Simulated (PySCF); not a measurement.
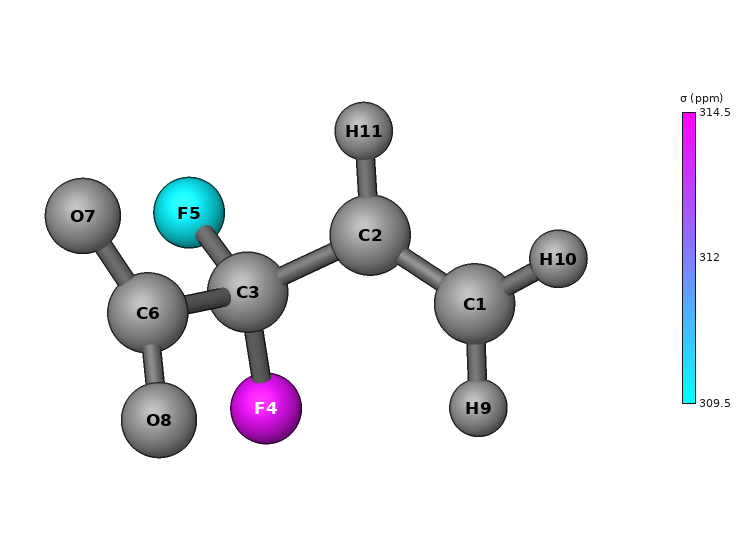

Atoms are coloured by their isotropic NMR shieldings (F only, the others grey). State: charge −1, singlet. Geometry: an end point of a reaction path computed with GFN2-xTB. Properties computed with GIAO PBE0/pcSseg-1 NMR shielding, non-relativistic, gas phase (PySCF 2.14.0).

List the isotropic NMR shieldings of the F atoms.

| atom | σ (ppm) |
| --- | --- |
| F4 | 314.2 |
| F5 | 309.7 |

Run time: the PBE0/pcSseg-1 NMR shielding run behind this (11 atoms in its input) took 13 s of wall time on one thread of Arm Neoverse V1, with a peak memory of 0.73 GiB. The host was shared with other jobs.
